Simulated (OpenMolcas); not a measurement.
**A workflow on C7H9N (benzylamine)**

We compute a single-point energy (HF/ANO-RCC-VDZ), then the energy (CASSCF(2,2)/ANO-RCC-VDZ), then the energy (CASPT2(2,2)/ANO-RCC-VDZ) of C7H9N (benzylamine). 

The results are computed with OpenMolcas 26.06.

**1. The structure to begin with**

C7H9N: 17 atoms, total charge 0, spin state singlet. SMILES: `NCc1ccccc1`. The coordinates come from a GFN2-xTB relaxation. This is one conformer, not always the lowest.

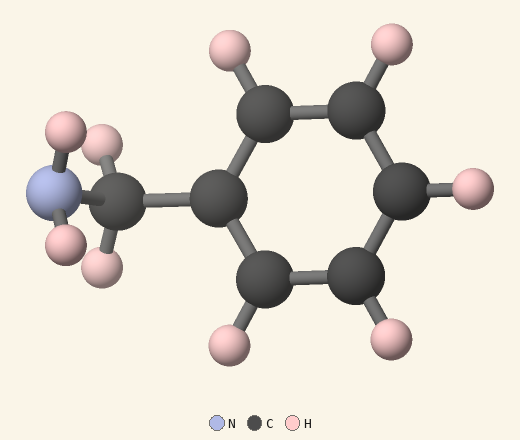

Viewed from a chosen angle; nitrogen light blue, carbon dark grey, hydrogen pink.

**2. A single-point energy at HF/ANO-RCC-VDZ (DKH2, RICD fitting) (run 1)**

Input file step1.input:

```
* C7H9N Hartree-Fock

&GATEWAY
 COORD
 17
 angstrom
 N        2.638470       0.084130       0.557720
 C        1.676630      -0.954130       0.200930
 C        0.280360      -0.418590      -0.005830
 C       -0.116480       0.054360      -1.250880
 C       -1.368760       0.615900      -1.424650
 C       -2.240100       0.715580      -0.353330
 C       -1.853160       0.249800       0.891840
 C       -0.600280      -0.311070       1.063800
 H        2.344570       0.547550       1.411900
 H        2.671860       0.788710      -0.172710
 H        2.037320      -1.432820      -0.713630
 H        1.682830      -1.695230       1.004910
 H        0.561310      -0.023750      -2.090050
 H       -1.666190       0.976000      -2.399010
 H       -3.218020       1.153530      -0.489400
 H       -2.529630       0.324420       1.731000
 H       -0.300730      -0.674390       2.037390
 BASIS=ANO-RCC-VDZ
 GROUP=NoSym
 RICD

&SEWARD

&SCF
 PRORBITALS=1 1
```

The run is started by

```console
$ export MOLCAS_MEM=1860
$ pymolcas step1.input > step1.log
```

What it wrote:

```text
--- Start Module: gateway ---
[...]
--- Stop Module: gateway /rc=_RC_ALL_IS_WELL_ ---
--- Start Module: seward ---
[...]
      Basis functions           90
--- Stop Module: seward /rc=_RC_ALL_IS_WELL_ ---
[...]
--- Start Module: scf ---
[...]
       Convergence after  11 Iterations
[...]
::    Total SCF energy                               -324.8320864864
[...]
      Total spin, S                                     0.0000000000
[...]
      Total electronic charge=   58.000000
      Total            charge=   -0.000000
[...]
      Dipole Moment (debye):
      Origin of the operator (angstrom)=   -0.1132    0.0053   -0.0225
                   X= -1.6281E+00               Y=  7.3915E-01               Z= -2.2403E-01           Total=  1.8020E+00
      Quadrupole Moment (debye*angstrom):
[...]
--- Stop Module: scf /rc=_RC_ALL_IS_WELL_ ---
[...]
```

Run time: 4.8 s. Hardware: 1 thread of Arm Neoverse V1, shared host; peak memory 0.081 GiB.

**3. The energy at CASSCF(2,2)/ANO-RCC-VDZ (DKH2, RICD fitting) (run 2)**

Input file step2.input:

```
* C7H9N CASSCF
>>> EXPORT MOLCAS_PRINT=2
&GATEWAY
Coord
17
angstrom
N        2.638470       0.084130       0.557720
C        1.676630      -0.954130       0.200930
C        0.280360      -0.418590      -0.005830
C       -0.116480       0.054360      -1.250880
C       -1.368760       0.615900      -1.424650
C       -2.240100       0.715580      -0.353330
C       -1.853160       0.249800       0.891840
C       -0.600280      -0.311070       1.063800
H        2.344570       0.547550       1.411900
H        2.671860       0.788710      -0.172710
H        2.037320      -1.432820      -0.713630
H        1.682830      -1.695230       1.004910
H        0.561310      -0.023750      -2.090050
H       -1.666190       0.976000      -2.399010
H       -3.218020       1.153530      -0.489400
H       -2.529630       0.324420       1.731000
H       -0.300730      -0.674390       2.037390
Basis=ANO-RCC-VDZ
Group=NoSym
RICD
&SEWARD
&RASSCF
FileOrb=$CurrDir/step1.ScfOrb
Spin=1
Nactel=2 0 0
Inactive=28
Ras2=2
OrbListing=Nothing
OrbAppear=Compact
```

The run is started by

```console
$ export MOLCAS_MEM=1860
$ pymolcas step2.input > step2.log
```

What it wrote:

```text
--- Start Module: gateway ---
[...]
--- Stop Module: gateway /rc=_RC_ALL_IS_WELL_ ---
--- Start Module: seward ---
[...]
      Basis functions           90
--- Stop Module: seward /rc=_RC_ALL_IS_WELL_ ---
[...]
--- Start Module: rasscf ---
[...]
      Number of active orbitals                  2
[...]
      Spin quantum number                      0.0
[...]
      Active orbitals                            2
[...]
      Number of CSFs                             3
[...]
      Number of root(s) required                 1
[...]
      Convergence after 28 iterations
[...]
      printout of CI-coefficients larger than  0.05 for root  1
      energy=    -324.845837
      conf/sym  11     Coeff  Weight
             1  20   0.99003 0.98016
             3  02  -0.14084 0.01984
      Natural orbitals and occupation numbers for root  1
      sym 1:   1.960328   0.039672
      ************************************************************************************************************************
      *                                                    Final results                                                     *
[...]
::    RASSCF root number  1 Total energy:   -324.84583711
[...]
      Total electronic charge=   58.000000
      Total            charge=   -0.000000
[...]
      Dipole Moment (debye):
      Origin of the operator (angstrom)=   -0.1132    0.0053   -0.0225
                   X= -1.6405E+00               Y=  7.4474E-01               Z= -2.2572E-01           Total=  1.8158E+00
      Quadrupole Moment (debye*angstrom):
[...]
--- Stop Module: rasscf /rc=_RC_ALL_IS_WELL_ ---
[...]
```

Run time: 8.4 s. Hardware: 1 thread of Arm Neoverse V1, shared host; peak memory 0.084 GiB.

**4. The energy at CASPT2(2,2)/ANO-RCC-VDZ (DKH2, RICD fitting, ipea shift 0.25 Eh, pt2 variant SS) (run 3)**

Input file step3.inp:

```
* C7H9N CASPT2
>>> EXPORT MOLCAS_PRINT=2
&GATEWAY
Coord
17
angstrom
N        2.638470       0.084130       0.557720
C        1.676630      -0.954130       0.200930
C        0.280360      -0.418590      -0.005830
C       -0.116480       0.054360      -1.250880
C       -1.368760       0.615900      -1.424650
C       -2.240100       0.715580      -0.353330
C       -1.853160       0.249800       0.891840
C       -0.600280      -0.311070       1.063800
H        2.344570       0.547550       1.411900
H        2.671860       0.788710      -0.172710
H        2.037320      -1.432820      -0.713630
H        1.682830      -1.695230       1.004910
H        0.561310      -0.023750      -2.090050
H       -1.666190       0.976000      -2.399010
H       -3.218020       1.153530      -0.489400
H       -2.529630       0.324420       1.731000
H       -0.300730      -0.674390       2.037390
Basis=ANO-RCC-VDZ
Group=NoSym
RICD
&SEWARD
&RASSCF
FileOrb=$CurrDir/step2.RasOrb
Spin=1
Nactel=2 0 0
Inactive=28
Ras2=2
OrbListing=Nothing
OrbAppear=Compact
&CASPT2
Imaginary=0.2
```

The run is started by

```console
$ export MOLCAS_MEM=1860
$ pymolcas step3.inp > step3.log
```

What it wrote:

```text
--- Start Module: gateway ---
[...]
--- Stop Module: gateway /rc=_RC_ALL_IS_WELL_ ---
[...]
      Basis functions           90
[...]
--- Start Module: rasscf ---
[...]
      Number of active orbitals                  2
[...]
      Spin quantum number                      0.0
[...]
      Active orbitals                            2
[...]
      Number of CSFs                             3
[...]
      Number of root(s) required                 1
[...]
      Convergence after  4 iterations
[...]
      printout of CI-coefficients larger than  0.05 for root  1
      energy=    -324.845837
      conf/sym  11     Coeff  Weight
             1  20   0.99003 0.98016
             3  02  -0.14084 0.01984
      Natural orbitals and occupation numbers for root  1
      sym 1:   1.960329   0.039671
      ************************************************************************************************************************
      *                                                    Final results                                                     *
[...]
::    RASSCF root number  1 Total energy:   -324.84583712
[...]
      Total electronic charge=   58.000000
      Total            charge=   -0.000000
[...]
      Dipole Moment (debye):
      Origin of the operator (angstrom)=   -0.1132    0.0053   -0.0225
                   X= -1.6406E+00               Y=  7.4475E-01               Z= -2.2572E-01           Total=  1.8158E+00
      Quadrupole Moment (debye*angstrom):
[...]
--- Stop Module: rasscf /rc=_RC_ALL_IS_WELL_ ---
[...]
--- Start Module: caspt2 ---
[...]
      E2 (Variational):          -0.7075554855
      Total energy:            -325.5533926039
[...]
      Reference weight:           0.78247
[...]
::    CASPT2 Root  1     Total energy:   -325.55339260
[...]
--- Stop Module: caspt2 /rc=_RC_ALL_IS_WELL_ ---
[...]
```

Wall time 6 s (1 thread of Arm Neoverse V1, shared host); peak memory 0.084 GiB.

**5. Summary of results**

| quantity | value |
| --- | --- |
| run 1, HF/ANO-RCC-VDZ: total energy | -324.83209 Eh |
| run 1, HF/ANO-RCC-VDZ: dipole moment | 1.80 D |
| run 1, HF/ANO-RCC-VDZ: HOMO energy | -9.20 eV |
| run 1, HF/ANO-RCC-VDZ: LUMO energy | 2.39 eV |
| run 1, HF/ANO-RCC-VDZ: HOMO–LUMO gap | 11.58 eV |
| run 2, CASSCF(2,2)/ANO-RCC-VDZ: total energy | -324.84584 Eh |
| run 2, CASSCF(2,2)/ANO-RCC-VDZ: dipole moment (CASSCF density) | 1.82 D |
| run 3, CASPT2(2,2)/ANO-RCC-VDZ: total energy | -325.55339 Eh |
| run 3, CASPT2(2,2)/ANO-RCC-VDZ: dipole moment (CASSCF density) | 1.82 D |

In words: Mulliken charges (run 2, CASSCF(2,2)/ANO-RCC-VDZ) run from -0.60 on N1 to +0.21 on H10; they depend strongly on the basis.
